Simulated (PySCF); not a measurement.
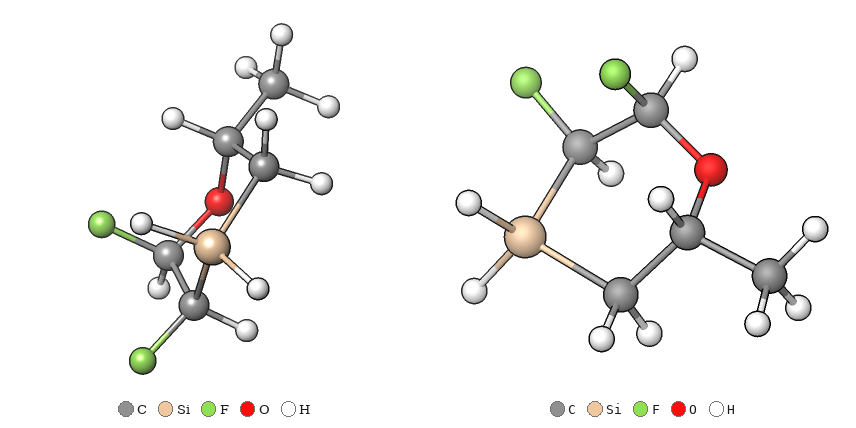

The same structure drawn twice, from different directions.

Describe the molecule.

Formula C5H10F2OSi. As SMILES it reads `C[C@@H]1C[SiH2][C@@H](F)[C@@H](F)O1`. Independent rings (smallest set): 1 of 6 members. Among its groups: ether, C–F bond, Si–H bond. The point group is C1. Coordination: 5 C tetrahedral; 1 Si tetrahedral; 1 O bent.

The parts below concern this one geometry. Atoms keep their numbers from picture to picture. The geometry was computed by an optimisation with PBE0-D3(BJ)/def2-SVP. No frequency run is at hand to confirm it as a minimum.

### Geometry

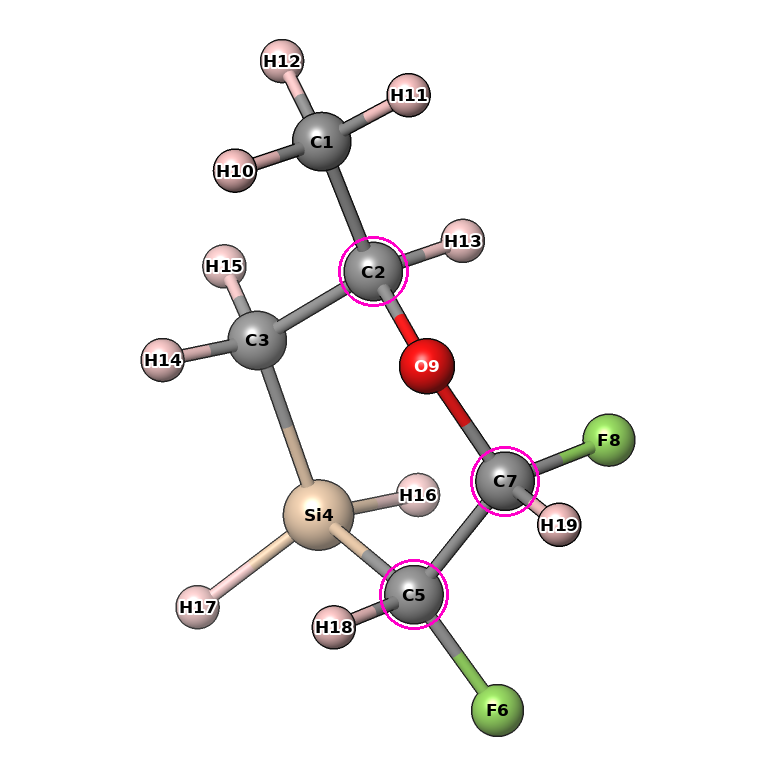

Atoms fade into the background with distance from the viewer. Circles mark the stereogenic atoms. No frequency run is at hand to confirm it as a minimum.

Question: What are the Cahn–Ingold–Prelog descriptors?

Answer: C2: R (priorities O9 > C3 > C1 > H13); C5: R (priorities Si4 > F6 > C7 > H18); C7: R (priorities F8 > O9 > C5 > H19).

### Electronic properties

No frequency run is at hand to confirm it as a minimum. Level of theory: PBE0/def2-SVPD, gas phase (PySCF 2.14.0). Excitations: vertical, linear response.

What does the calculation give?

- dipole moment: 2.88 D
- HOMO energy (Kohn–Sham orbital): −7.94 eV
- LUMO energy (Kohn–Sham orbital): 0.22 eV
- HOMO–LUMO gap: 8.16 eV
- mean static polarisability: 89.7 bohr³
- lowest vertical singlet excitation: 7.01 eV
- its oscillator strength: 0.007
- brightest of the 10 lowest singlets: 7.82 eV
- its oscillator strength: 0.05

### Charges

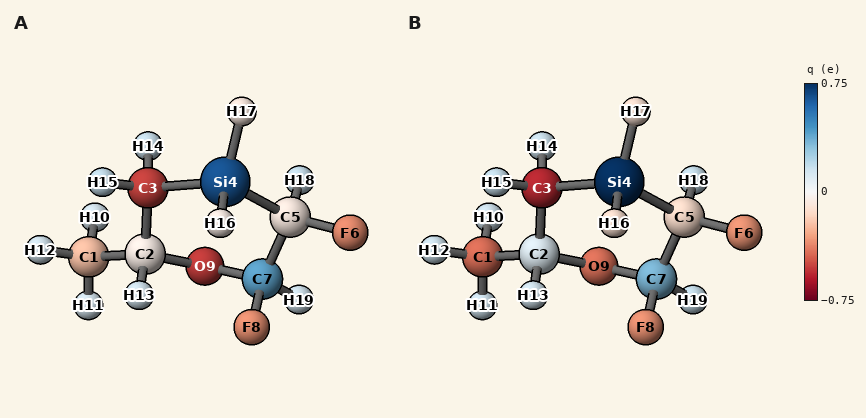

Atomic charges of one calculation by 2 schemes, on one colour scale. No frequency run is at hand to confirm it as a minimum. Level of theory: PBE0/pcSseg-1 in methanol (IEF-PCM) (PySCF 2.14.0).

Question: The schemes are IAO, Mulliken. Which panel shows which?

Answer: A Mulliken, B IAO.

List the charges (e), one line for each set of equivalent atoms.

```csv
atom,Mulliken,IAO
C1,−0.22,−0.41
C2,−0.05,0.10
C3,−0.51,−0.56
Si4,0.64,0.74
C5,−0.07,−0.13
F6,−0.35,−0.33
C7,0.39,0.34
F8,−0.34,−0.34
O9,−0.52,−0.41
H10,0.12,0.14
H11,0.13,0.15
H12,0.13,0.15
H13,0.14,0.14
H14,0.16,0.15
H15,0.17,0.16
H16,−0.06,−0.11
H17,−0.07,−0.11
H18,0.16,0.16
H19,0.14,0.17
```

### NMR shielding

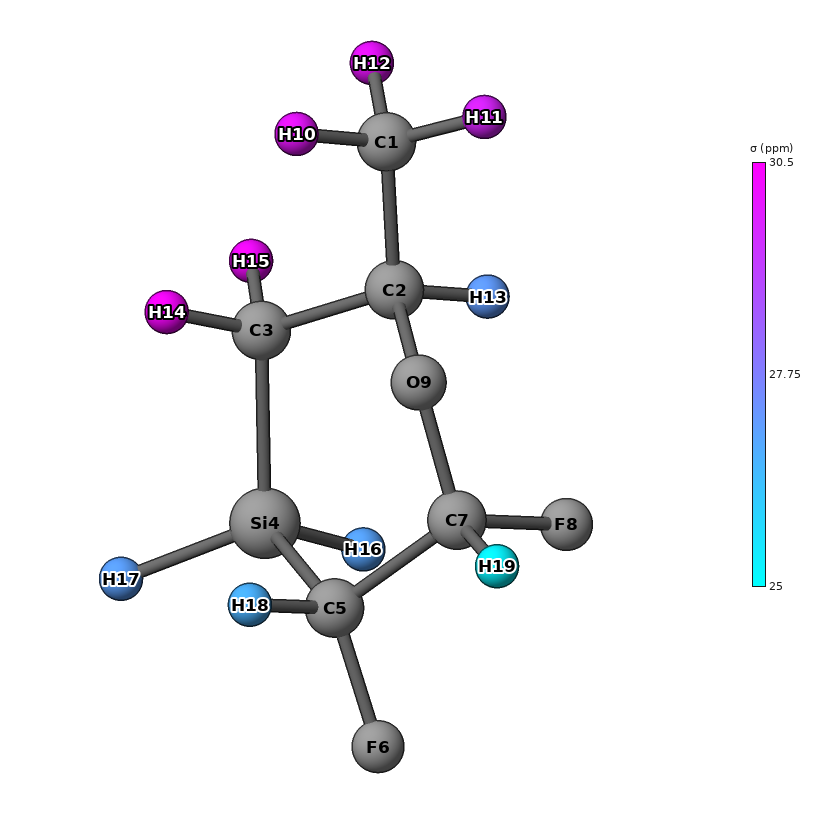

Atoms are coloured by their isotropic NMR shieldings (H only, the others grey). No frequency run is at hand to confirm it as a minimum. Method: GIAO PBE0/pcSseg-1 NMR shielding, non-relativistic, IEF-PCM tetrahydrofuran (PySCF 2.14.0).

Question: Which H atom is the most shielded (lowest chemical shift)?

Answer: H14 (30.36 ppm).

Question: Which H atom is the least shielded (highest chemical shift)?

Answer: H19 (25.23 ppm).

Question: How wide is the range of H shifts?

Answer: 5.13 ppm.

List the isotropic NMR shieldings of the H atoms.

| atom | σ (ppm) |
| --- | --- |
| H10 | 30.02 |
| H11 | 29.70 |
| H12 | 30.03 |
| H13 | 27.12 |
| H14 | 30.36 |
| H15 | 30.25 |
| H16 | 26.93 |
| H17 | 27.02 |
| H18 | 26.65 |
| H19 | 25.23 |

Mulliken values depend strongly on the basis set and can even reverse the polarity of a bond.

Wall times with 19 atoms in the input: PBE0/pcSseg-1 NMR shielding (2 runs), 37 to 40 s each; PBE0-D3(BJ)/def2-SVP geometry optimisation, 2.3 min; TDDFT PBE0/def2-SVPD, 7.8 min. They ran on one thread of Arm Neoverse V1. Each time covers all that its run computed. The hosts were shared with other jobs, which can slow a run.
